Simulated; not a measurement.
# CdRh2: a trial structure relaxed, part 2 of 3

Where does CdRh2 go from the start given, Hg2Rh type (P4/mmm, No. 123)?

DFT PBE, scalar-relativistic, plane waves, PAW.

## Step 3: Rough relaxation on the coarse mesh

Contents of input.yaml:

```yaml
crystal:
  lattice:
    - [4.1958582402, 0.0, 0.0]
    - [0.0, 4.1958582402, 0.0]
    - [0.0, 0.0, 2.7640481222]
  atoms:
    - { symbol: Cd, position: [0.0, 0.0, 0.0] }
    - { symbol: Rh, position: [0.0, 0.5, 0.5] }
    - { symbol: Rh, position: [0.5, 0.0, 0.5] }
basis:
  ecutwfc: 420
kpoints:
  mp_grid: { grid: [4, 4, 6] }
hamiltonian:
  xc: pbe
scf:
  occupations: { method: gaussian, width: 0.1 }
  lower_state_search: "off"
output:
  forces: true
  stress: true
  eigenvalues: true
relax:
  adjacent_minimum: "off"
  f_tol: 0.04
  max_steps: 70
  cell: { stress_tol: 0.4 }
```

On the command line:

```console
> dft run input.yaml --threads 1 --pin off --max-ram 2560MiB --backend cpu --events-out ev --progress --plain --runs-dir out
```

The log of the run:

```text
Warning: RAYON_NUM_THREADS=1 ignored (pool sized by the plan → 1); use --threads N
Engine: dft, aarch64-unknown-linux-gnu
Pseudopotentials: kind: paw
Pseudopotential: Cd, paw, valence charge 20, recommended cutoff 420 eV (normal), Cd.paw
Pseudopotential: Rh, paw, valence charge 17, recommended cutoff 420 eV (normal), Rh.paw
Functional definition: PBE
  parameter kappa = 0.804
  parameter beta = 0.06672455060314922
  exchange = pbe_x(kappa = kappa, mu = beta*pi^2/3)
  correlation = pbe_c(beta = beta)
Crystal: 3 atoms, lattice volume = 48.662 Å³
Basis set: ecut = 420 eV, 933 PW (Γ), exchange–correlation on 60×60×40 points (8 copies of the dense FFT grid, shifted against one another)
Bands: 33, of which v1, the nominal top of the filled ones, is band 27 counted from 1 (26 counted from 0)
Symmetry: 16 space group operations
Space group: P4/mmm (ITA 123), of the structure as read, at distance tolerance 3.7e-5 Å
k-points: 24 of 96
Non-local potential: Cd, projectors of the file, l = 0: 3, l = 1: 2, l = 2: 2, l = 3: 1
Non-local potential: Rh, projectors of the file, l = 0: 3, l = 1: 2, l = 2: 2, l = 3: 1
PAW form: soft (Blöchl's): semilocal exchange-correlation on the pseudo side does not see the compensation charge
PAW one-centre angular grid: Cd, 590 points (default); XC on 64 Gauss nodes
PAW one-centre angular grid: Rh, 590 points (default); XC on 64 Gauss nodes
Initial density: superposition of atomic densities (neutral atoms: chi_scale 0, normalization atom), corrected by the library's trained network
Initial wavefunctions: pseudopotential atomic-orbital guess
Functional: x = pbe(κ = 0.804, μ = 0.2195149727645171), c = pbe(β = 0.06672455060314922)
SCF iter   1: F=—  HF=-21056.747474 eV  |F-HF|=—  |Δ(HF+E_count)|=         —  Δρ=1.22e-2  dr2=3.76e-2  ethr=1.77e-3  ⟨swp⟩=6.0  Hψ=2931  notcnv=0  defer=2
preconditioner: auto → LDOS  [metal: Δε(μ)=0.045 eV  Ē_g=10.121 eV  σ=0.100 eV  W_gap=0.25  n_scr=18 (ndim 8)  ℏωp=29.2 eV  f_vac=0.031  D(μ)=5.76/eV (n_scr^D=72)  β→1.0]
SCF iter   2: F=—  HF=-21056.745973 eV  |F-HF|=—  |Δ(HF+E_count)|=   1.50e-3  Δρ=1.14e-2  dr2=2.22e-2  ethr=6.96e-5  ⟨swp⟩=2.0  Hψ=1493  notcnv=0  defer=11
SCF iter   3: F=—  HF=-21056.740250 eV  |F-HF|=—  |Δ(HF+E_count)|=   5.72e-3  Δρ=1.34e-3  dr2=1.43e-3  ethr=4.12e-5  ⟨swp⟩=2.0  Hψ=1350  notcnv=0  defer=11
SCF iter   4: F=—  HF=-21056.740061 eV  |F-HF|=—  |Δ(HF+E_count)|=   1.88e-4  Δρ=1.10e-3  dr2=3.21e-4  ethr=2.64e-6  ⟨swp⟩=2.3  Hψ=1046  notcnv=0  defer=11
SCF iter   5: F=—  HF=-21056.739966 eV  |F-HF|=—  |Δ(HF+E_count)|=   9.50e-5  Δρ=2.16e-4  dr2=7.80e-6  ethr=5.94e-7  ⟨swp⟩=2.8  Hψ=1439  notcnv=0  defer=11
SCF iter   6: F=—  HF=-21056.740037 eV  |F-HF|=—  |Δ(HF+E_count)|=   7.03e-5  Δρ=6.37e-5  dr2=4.67e-7  ethr=1.44e-8  ⟨swp⟩=2.1  Hψ=999  notcnv=0  defer=11
SCF iter   7: F=-21056.740037 eV  HF=-21056.740037 eV  |F-HF|=5.37e-8  |Δ(HF+E_count)|=   4.76e-7  Δρ=2.15e-5  dr2=9.74e-8  ethr=1.85e-10  ⟨swp⟩=8.6  Hψ=3535  notcnv=0
SCF 1 converged in 7 iterations: F = -21056.740037 eV  dr2 = 9.74e-8
relax step   1: F+E_penalty+E_count = -21056.74003701 eV  Δ(F+E_penalty+E_count) = +0.000e0 eV  max|allowed force component| = 6.679e-29 eV/Å  Δτ_max = 0.0000 Å  P = +32.278 GPa  Ω = 48.662 Å³  (7 SCF iters, dr2 threshold 1.00e-7 eV, accepted)
Crystal: 3 atoms, lattice volume = 54.455 Å³
Basis set: ecut = 420 eV, 1065 PW (Γ), exchange–correlation on 60×60×40 points (8 copies of the dense FFT grid, shifted against one another)
Initial density: handed on by an earlier stage of this run
Initial wavefunctions: those handed on with the density
iter 1 solved again at ethr=1.30e-4 eV; its pass at ethr=3.10e-3 eV (dr2=7.01e-2 eV) is discarded
SCF iter   1: F=—  HF=-21057.483773 eV  |F-HF|=—  |Δ(HF+E_count)|=         —  Δρ=1.09e-2  dr2=6.96e-2  ethr=1.30e-4  ⟨swp⟩=1.2  Hψ=3721  notcnv=0
preconditioner: auto → LDOS  [metal: Δε(μ)=0.023 eV  Ē_g=9.291 eV  σ=0.100 eV  W_gap=0.13  n_scr=18 (ndim 8)  ℏωp=27.6 eV  f_vac=0.046  D(μ)=6.61/eV (n_scr^D=96)  β→1.0]
SCF iter   2: F=—  HF=-21057.481502 eV  |F-HF|=—  |Δ(HF+E_count)|=   2.27e-3  Δρ=1.20e-2  dr2=4.83e-2  ethr=1.29e-4  ⟨swp⟩=2.2  Hψ=1427  notcnv=0
SCF iter   3: F=—  HF=-21057.470259 eV  |F-HF|=—  |Δ(HF+E_count)|=   1.12e-2  Δρ=1.28e-3  dr2=7.68e-4  ethr=8.95e-5  ⟨swp⟩=2.2  Hψ=1342  notcnv=0  defer=1
SCF iter   4: F=—  HF=-21057.470396 eV  |F-HF|=—  |Δ(HF+E_count)|=   1.37e-4  Δρ=8.63e-4  dr2=2.25e-4  ethr=1.42e-6  ⟨swp⟩=2.7  Hψ=1469  notcnv=0  defer=1
SCF iter   5: F=—  HF=-21057.470369 eV  |F-HF|=—  |Δ(HF+E_count)|=   2.68e-5  Δρ=2.17e-4  dr2=2.39e-5  ethr=4.17e-7  ⟨swp⟩=2.1  Hψ=975  notcnv=0  defer=1
SCF iter   6: F=—  HF=-21057.470366 eV  |F-HF|=—  |Δ(HF+E_count)|=   3.23e-6  Δρ=4.37e-5  dr2=6.44e-7  ethr=4.43e-8  ⟨swp⟩=2.0  Hψ=983  notcnv=0  defer=1
SCF iter   7: F=-21057.470366 eV  HF=-21057.470366 eV  |F-HF|=3.98e-8  |Δ(HF+E_count)|=   4.73e-9  Δρ=1.41e-5  dr2=4.29e-8  ethr=5.56e-10  ⟨swp⟩=6.9  Hψ=3055  notcnv=0
SCF 2 converged in 7 iterations: F = -21057.470366 eV  dr2 = 4.29e-8
relax step   2: F+E_penalty+E_count = -21057.47036591 eV  Δ(F+E_penalty+E_count) = -7.303e-1 eV  max|allowed force component| = 3.840e-28 eV/Å  Δτ_max = 0.0000 Å  P = +9.030 GPa  Ω = 54.455 Å³  energy of the carried Pulay correction = -3.617e-3 eV  (7 SCF iters, dr2 threshold 3.00e-7 eV, accepted)
Crystal: 3 atoms, lattice volume = 56.897 Å³
Basis set: ecut = 420 eV, 1107 PW (Γ), exchange–correlation on 60×60×40 points (8 copies of the dense FFT grid, shifted against one another)
iter 1 solved again at ethr=3.42e-5 eV; its pass at ethr=3.10e-3 eV (dr2=1.85e-2 eV) is discarded
SCF iter   1: F=—  HF=-21057.606967 eV  |F-HF|=—  |Δ(HF+E_count)|=         —  Δρ=7.41e-3  dr2=1.78e-2  ethr=3.42e-5  ⟨swp⟩=2.0  Hψ=3927  notcnv=0
preconditioner: auto → LDOS  [metal: Δε(μ)=0.052 eV  Ē_g=8.984 eV  σ=0.100 eV  W_gap=0.28  n_scr=18 (ndim 8)  ℏωp=27.0 eV  f_vac=0.047  D(μ)=6.31/eV (n_scr^D=80)  β→1.0]
SCF iter   2: F=—  HF=-21057.607346 eV  |F-HF|=—  |Δ(HF+E_count)|=   3.79e-4  Δρ=8.01e-3  dr2=1.62e-2  ethr=3.30e-5  ⟨swp⟩=2.0  Hψ=1309  notcnv=0
SCF iter   3: F=—  HF=-21057.603487 eV  |F-HF|=—  |Δ(HF+E_count)|=   3.86e-3  Δρ=5.40e-4  dr2=1.05e-4  ethr=2.99e-5  ⟨swp⟩=2.5  Hψ=1284  notcnv=0
SCF iter   4: F=—  HF=-21057.603481 eV  |F-HF|=—  |Δ(HF+E_count)|=   6.03e-6  Δρ=2.63e-4  dr2=2.75e-5  ethr=1.95e-7  ⟨swp⟩=2.2  Hψ=1249  notcnv=0
SCF iter   5: F=—  HF=-21057.603477 eV  |F-HF|=—  |Δ(HF+E_count)|=   3.50e-6  Δρ=7.96e-5  dr2=2.51e-6  ethr=5.09e-8  ⟨swp⟩=2.0  Hψ=987  notcnv=0
SCF iter   6: F=-21057.603477 eV  HF=-21057.603477 eV  |F-HF|=8.13e-8  |Δ(HF+E_count)|=   8.66e-8  Δρ=1.79e-5  dr2=1.29e-7  ethr=5.56e-10  ⟨swp⟩=5.5  Hψ=3264  notcnv=0
SCF 3 converged in 6 iterations: F = -21057.603477 eV  dr2 = 1.29e-7
relax step   3: F+E_penalty+E_count = -21057.60347721 eV  Δ(F+E_penalty+E_count) = -1.331e-1 eV  max|allowed force component| = 1.304e-28 eV/Å  Δτ_max = 0.0000 Å  P = +2.288 GPa  Ω = 56.897 Å³  energy of the carried Pulay correction = -5.034e-3 eV  (6 SCF iters, dr2 threshold 3.00e-7 eV, accepted)
[... from here on, the SCF cycles and remarks between the steps are left out ...]
relax step   4: F+E_penalty+E_count = -21057.66933588 eV  Δ(F+E_penalty+E_count) = -6.586e-2 eV  max|allowed force component| = 2.945e-29 eV/Å  Δτ_max = 0.0000 Å  P = -0.319 GPa  Ω = 57.718 Å³  energy of the carried Pulay correction = -5.512e-3 eV  (6 SCF iters, dr2 threshold 3.00e-7 eV, accepted)
relax step   5: F+E_penalty+E_count = -21057.72314631 eV  Δ(F+E_penalty+E_count) = -5.381e-2 eV  max|allowed force component| = 8.415e-30 eV/Å  Δτ_max = 0.0000 Å  P = -0.775 GPa  Ω = 57.280 Å³  energy of the carried Pulay correction = -5.293e-3 eV  (6 SCF iters, dr2 threshold 3.00e-7 eV, accepted)
relax step   6: F+E_penalty+E_count = -21057.74984917 eV  Δ(F+E_penalty+E_count) = -2.670e-2 eV  max|allowed force component| = 9.361e-29 eV/Å  Δτ_max = 0.0000 Å  P = -0.493 GPa  Ω = 56.067 Å³  energy of the carried Pulay correction = -4.636e-3 eV  (6 SCF iters, dr2 threshold 3.00e-7 eV, accepted)
relax step   7: F+E_penalty+E_count = -21057.75040678 eV  Δ(F+E_penalty+E_count) = -5.576e-4 eV  max|allowed force component| = 2.551e-29 eV/Å  Δτ_max = 0.0000 Å  P = +0.297 GPa  Ω = 55.898 Å³  energy of the carried Pulay correction = -4.536e-3 eV  (5 SCF iters, dr2 threshold 3.00e-7 eV, accepted)
relax step   8: F+E_penalty+E_count = -21057.75044872 eV  Δ(F+E_penalty+E_count) = -4.194e-5 eV  max|allowed force component| = 2.919e-29 eV/Å  Δτ_max = 0.0000 Å  P = -0.015 GPa  Ω = 56.005 Å³  energy of the carried Pulay correction = -4.598e-3 eV  (4 SCF iters, dr2 threshold 3.00e-7 eV, accepted)
relax step   9: F+E_penalty+E_count = -21057.86539538 eV  Δ(F+E_penalty+E_count) = -1.149e-1 eV  max|allowed force component| = 3.760e-29 eV/Å  Δτ_max = 0.0000 Å  P = +3.117 GPa  Ω = 56.005 Å³  stress off target by 8.48e0 GPa  SCF on the basis re-selected at this cell (its energy is not comparable with the rows above)  (7 SCF iters)
relax step  10: F+E_penalty+E_count = -21057.99039948 eV  Δ(F+E_penalty+E_count) = -1.250e-1 eV  max|allowed force component| = 4.849e-28 eV/Å  Δτ_max = 0.0000 Å  P = +3.449 GPa  Ω = 55.762 Å³  energy of the carried Pulay correction = +2.215e-4 eV  (6 SCF iters, dr2 threshold 3.00e-7 eV, accepted)
relax step  11: F+E_penalty+E_count = -21058.13915782 eV  Δ(F+E_penalty+E_count) = -1.488e-1 eV  max|allowed force component| = 2.209e-29 eV/Å  Δτ_max = 0.0000 Å  P = +2.074 GPa  Ω = 56.229 Å³  energy of the carried Pulay correction = +9.972e-5 eV  (6 SCF iters, dr2 threshold 3.00e-7 eV, accepted)
relax step  12: F+E_penalty+E_count = -21058.33293876 eV  Δ(F+E_penalty+E_count) = -1.938e-1 eV  max|allowed force component| = 1.210e-28 eV/Å  Δτ_max = 0.0000 Å  P = +3.833 GPa  Ω = 55.278 Å³  energy of the carried Pulay correction = +6.490e-4 eV  (7 SCF iters, dr2 threshold 3.00e-7 eV, accepted)
relax step  13: F+E_penalty+E_count = -21058.51217069 eV  Δ(F+E_penalty+E_count) = -1.792e-1 eV  max|allowed force component| = 5.149e-28 eV/Å  Δτ_max = 0.0000 Å  P = +4.722 GPa  Ω = 54.695 Å³  energy of the carried Pulay correction = +1.003e-3 eV  (6 SCF iters, dr2 threshold 3.00e-7 eV, accepted)
relax step  14: F+E_penalty+E_count = -21058.63826856 eV  Δ(F+E_penalty+E_count) = -1.261e-1 eV  max|allowed force component| = 7.520e-29 eV/Å  Δτ_max = 0.0000 Å  P = +2.594 GPa  Ω = 55.197 Å³  energy of the carried Pulay correction = +8.969e-4 eV  (5 SCF iters, dr2 threshold 3.00e-7 eV, accepted)
relax step  15: F+E_penalty+E_count = -21058.67828543 eV  Δ(F+E_penalty+E_count) = -4.002e-2 eV  max|allowed force component| = 2.038e-29 eV/Å  Δτ_max = 0.0000 Å  P = +0.229 GPa  Ω = 55.639 Å³  energy of the carried Pulay correction = +8.052e-4 eV  (5 SCF iters, dr2 threshold 3.00e-7 eV, accepted)
relax step  16: F+E_penalty+E_count = -21058.67917111 eV  Δ(F+E_penalty+E_count) = -8.857e-4 eV  max|allowed force component| = 1.215e-28 eV/Å  Δτ_max = 0.0000 Å  P = -0.076 GPa  Ω = 55.814 Å³  energy of the carried Pulay correction = +7.129e-4 eV  (4 SCF iters, dr2 threshold 3.00e-7 eV, accepted)
relax step  17: F+E_penalty+E_count = -21058.78839805 eV  Δ(F+E_penalty+E_count) = -1.092e-1 eV  max|allowed force component| = 1.288e-28 eV/Å  Δτ_max = 0.0000 Å  P = +2.880 GPa  Ω = 55.814 Å³  stress off target by 8.24e0 GPa  SCF on the basis re-selected at this cell (its energy is not comparable with the rows above)  (6 SCF iters)
relax step  18: F+E_penalty+E_count = -21058.84912124 eV  Δ(F+E_penalty+E_count) = -6.072e-2 eV  max|allowed force component| = 3.366e-29 eV/Å  Δτ_max = 0.0000 Å  P = +1.281 GPa  Ω = 56.695 Å³  energy of the carried Pulay correction = -2.875e-4 eV  (5 SCF iters, dr2 threshold 3.00e-7 eV, accepted)
relax step  19: F+E_penalty+E_count = -21058.87047533 eV  Δ(F+E_penalty+E_count) = -2.135e-2 eV  max|allowed force component| = 1.683e-29 eV/Å  Δτ_max = 0.0000 Å  P = +0.461 GPa  Ω = 57.349 Å³  energy of the carried Pulay correction = -4.441e-4 eV  (5 SCF iters, dr2 threshold 3.00e-7 eV, accepted)
relax step  20: F+E_penalty+E_count = -21058.87084190 eV  Δ(F+E_penalty+E_count) = -3.666e-4 eV  max|allowed force component| = 8.940e-30 eV/Å  Δτ_max = 0.0000 Å  P = -0.196 GPa  Ω = 57.686 Å³  energy of the carried Pulay correction = -5.880e-4 eV  (4 SCF iters, dr2 threshold 3.00e-7 eV, accepted)
iter 1 solved again at ethr=9.78e-8 eV; its pass at ethr=3.10e-3 eV (dr2=5.28e-5 eV) is discarded
SCF iter   1: F=—  HF=-21058.869542 eV  |F-HF|=—  |Δ(HF+E_count)|=         —  Δρ=6.93e-4  dr2=8.75e-6  ethr=9.78e-8  ⟨swp⟩=3.1  Hψ=4750  notcnv=0
preconditioner: auto → LDOS  [metal: Δε(μ)=0.016 eV  Ē_g=8.745 eV  σ=0.100 eV  W_gap=0.09  n_scr=18 (ndim 8)  ℏωp=26.8 eV  f_vac=0.048  D(μ)=3.94/eV (n_scr^D=40)  β→1.0]
SCF iter   2: F=—  HF=-21058.871668 eV  |F-HF|=—  |Δ(HF+E_count)|=   2.13e-3  Δρ=6.32e-5  dr2=2.54e-6  ethr=1.62e-8  ⟨swp⟩=2.0  Hψ=1140  notcnv=0
SCF iter   3: F=—  HF=-21058.871661 eV  |F-HF|=—  |Δ(HF+E_count)|=   6.36e-6  Δρ=2.44e-5  dr2=2.06e-7  ethr=4.70e-9  ⟨swp⟩=2.8  Hψ=1380  notcnv=0
SCF iter   4: F=—  HF=-21058.871662 eV  |F-HF|=—  |Δ(HF+E_count)|=   2.74e-7  Δρ=3.96e-6  dr2=7.02e-9  ethr=3.82e-10  ⟨swp⟩=2.4  Hψ=1238  notcnv=0
SCF iter   5: F=-21058.871662 eV  HF=-21058.871662 eV  |F-HF|=1.96e-10  |Δ(HF+E_count)|=   8.01e-9  Δρ=1.94e-6  dr2=1.15e-9  ethr=3.56e-12  ⟨swp⟩=4.2  Hψ=2753  notcnv=0
SCF 21 converged in 5 iterations: F = -21058.871662 eV  dr2 = 1.15e-9
relax step  21: F+E_penalty+E_count = -21058.87166178 eV  Δ(F+E_penalty+E_count) = -8.199e-4 eV  max|allowed force component| = 8.020e-30 eV/Å  Δτ_max = 0.0000 Å  P = -0.167 GPa  Ω = 57.686 Å³  stress off target by 2.42e-1 GPa  SCF on the basis re-selected at this cell (its energy is not comparable with the rows above)  (5 SCF iters)
basis re-selected at this cell: Δ(F+E_penalty+E_count) = -8.199e-4 eV, ΔP = +0.029 GPa vs the last step (what re-selecting the basis moved, of the pressure what is left beyond the Pulay correction that the steps carried, after the strain that the cell walked since its last selection, with what the two solves' SCF thresholds leave and, on support functions, any second-order correction that the steps lacked; it is no measure of the basis error at this ecutwfc). This SCF's stress stands 2.42e-1 GPa from its target on what of the cell is left free (relax.cell.stress_tol is 4.00e-1 GPa) and its largest allowed force component is 8.02e-30 eV/Å (relax.f_tol is 4.00e-2 eV/Å): within both
SCF converged after 5 iterations
Free energy (F): -21058.871662 eV
Harris-Foulkes:  -21058.871662 eV  (|F-HF|=1.96e-10)
Internal energy: -21058.851967 eV  (E = F + TS)
E sigma→0 (E₀):  -21058.861815 eV
Entropy (-TS):   -0.019694 eV (-6.565 meV/atom)
Fermi energy:    14.934977 eV
--- Per-component energies (eV) ---
  E_band       = -767.606075
  E_kinetic    = 1651.281829
  E_local      = -7290.505508  (includes V_loc(G=0)·N_el)
  E_nonlocal   = 747.712094
  E_hartree    = 2992.418416
  E_xc         = -618.666939
  E_vxc        = -776.150126  (∫ρ·V_xc dr)
  E_paw        = -11258.623099  (= ΣΔE_a)
  E_vpaw       = -1084.783524  (= ΣTr[D̂ρ^β])
  E_aug_tail   = 0.001840  (compensation charges beyond the density's cutoff)
  E_ewald      = -7282.470600
  E_smearing   = -0.019694  (= −TS)
  E_closure    = 0.000000  (closes the sum)
  Σ components = -21058.871662   (vs F -21058.871662, Δ=0.00e0)
--- Forces (eV/Å), atoms counted from 1 ---
  atom   1  Cd    -0.00000000    -0.00000000     0.00000000
  atom   2  Rh     0.00000000    -0.00000000     0.00000000
  atom   3  Rh     0.00000000    -0.00000000     0.00000000
  max |Σ_I F_I| component: 1.38e-29 eV/Å
--- Stress (GPa, compression-positive) ---
       -0.241598       0.000000       0.000000
        0.000000      -0.241598       0.000000
        0.000000       0.000000      -0.017627
  P = ⅓ Tr σ = -0.1669 GPa (-1.669 kbar)
--- Band table (eV; the first three rows and the last of 24) ---
  k-point 0: bands = ["-87.0222", "-63.2246", "-63.0697", "-48.0803", "-48.0803", "-48.0684", "-31.4925", "-31.4925", "-30.8831", "-30.8831", "-30.8755", "-30.7299", "6.4846", "6.7310", "6.8555", "6.8555", "7.2257", "8.1457", "10.1200", "10.2490", "11.0998", "12.7118", "12.7118", "14.6724", "14.9405", "14.9405", "15.8156", "16.0147", "17.3452", "20.2107", "20.2107", "20.8262", "26.0575"]
  k-point 1: bands = ["-87.0222", "-63.2247", "-63.0697", "-48.0803", "-48.0803", "-48.0684", "-31.4925", "-31.4925", "-30.8831", "-30.8831", "-30.8760", "-30.7300", "6.5969", "6.7548", "6.9021", "6.9021", "7.2333", "8.3191", "10.0925", "10.2363", "10.9986", "12.5324", "12.5324", "14.6589", "14.9066", "14.9066", "14.9246", "15.8144", "17.3452", "20.7048", "20.7048", "22.2947", "25.3249"]
  k-point 2: bands = ["-87.0222", "-63.2247", "-63.0697", "-48.0803", "-48.0803", "-48.0683", "-31.4926", "-31.4926", "-30.8831", "-30.8831", "-30.8770", "-30.7303", "6.8031", "6.8350", "7.0006", "7.0006", "7.2486", "8.7933", "10.0320", "10.2108", "10.7353", "12.1898", "12.1898", "13.3372", "14.6306", "14.8507", "14.8507", "15.8125", "17.3453", "21.9598", "21.9598", "24.5580", "25.0758"]
  k-point 23: bands = ["-87.0220", "-63.1462", "-63.1462", "-48.0828", "-48.0828", "-48.0681", "-31.6198", "-31.5258", "-30.8710", "-30.8012", "-30.8012", "-30.7831", "6.7219", "6.7219", "6.8706", "6.8746", "7.3286", "10.5152", "11.0748", "11.0748", "11.6227", "13.8261", "13.8261", "14.5941", "14.5941", "15.1375", "15.2849", "15.3372", "16.4790", "16.4790", "17.2415", "19.0866", "22.2678"]
--- Relaxed structure (18 steps of the walk, 18 accepted, 3 SCFs on fresh bases) ---
  F+E_penalty+E_count = -21058.87166178 eV   max|allowed force component| = 8.020e-30 eV/Å   (the final SCF, on the basis selected at the relaxed cell)
  cell:  # Å, volume = 57.6858 Å³
    - [3.5907345525827497, -7.608661467900618e-34, 0.0]
    - [-7.608661467900618e-34, 3.5907345525827497, 0.0]
    - [0.0, 0.0, 4.4740665487197715]
  atoms:
    - { symbol: Cd, position: [3.712924533168987e-34, 8.490404050047736e-35, 0.0] }
    - { symbol: Rh, position: [1.7560917538918328e-34, 0.5, 0.49999999999999994] }
    - { symbol: Rh, position: [0.5, -1.09350442447523e-34, 0.49999999999999994] }
```

Wall time 57 s (1 thread of Arm Neoverse V1, shared host); peak memory 0.34 GiB.

Relaxation path:

```csv
step,energy from step 1 (eV/cell),largest force component (eV/Å),pressure (GPa),volume (Å³)
1,0.0000,0.0000,32.28,48.66
2,-0.7303,0.0000,9.03,54.46
3,-0.8634,0.0000,2.29,56.90
4,-0.9293,0.0000,-0.32,57.72
5,-0.9831,0.0000,-0.78,57.28
6,-1.0098,0.0000,-0.49,56.07
7,-1.0104,0.0000,0.30,55.90
8,-1.0104,0.0000,-0.01,56.01
9,-1.1254,0.0000,3.12,56.01
10,-1.2504,0.0000,3.45,55.76
11,-1.3991,0.0000,2.07,56.23
12,-1.5929,0.0000,3.83,55.28
13,-1.7721,0.0000,4.72,54.70
14,-1.8982,0.0000,2.59,55.20
15,-1.9382,0.0000,0.23,55.64
16,-1.9391,0.0000,-0.08,55.81
17,-2.0484,0.0000,2.88,55.81
18,-2.1091,0.0000,1.28,56.69
19,-2.1304,0.0000,0.46,57.35
20,-2.1308,0.0000,-0.20,57.69
21,-2.1316,0.0000,-0.17,57.69
```

Step 1 is the start. Steps 9, 17, 21 each repeat the geometry before them on a plane-wave basis chosen anew, so the energy can jump there without any move.

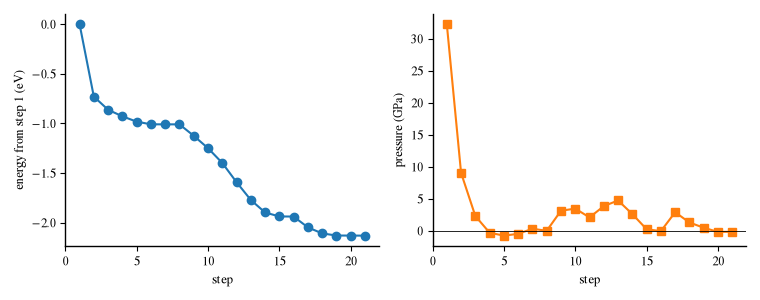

Energy and pressure along the relaxation.

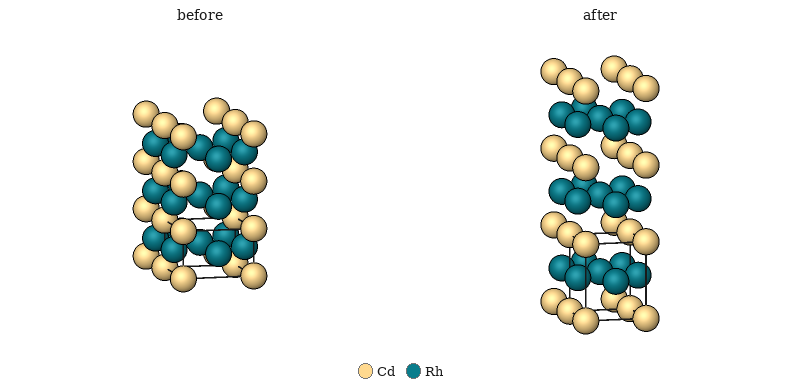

The structure before (left) and after (right) the relaxation, drawn at the same scale.

|  | before | after | change |
| --- | --- | --- | --- |
| a (Å) | 4.196 | 3.591 | -14.4 % |
| b (Å) | 4.196 | 3.591 | -14.4 % |
| c (Å) | 2.764 | 4.474 | +61.9 % |
| volume (Å³/atom) | 16.22 | 19.23 | +18.5 % |
| shortest distance (Å) | 2.512 | 2.539 | +1.1 % |
| space group (0.01 Å) | P4/mmm | P4/mmm | same |

The run keeps the 16 symmetry operations of the start, so it could not have lowered the symmetry.

[end of part 2 of 3]
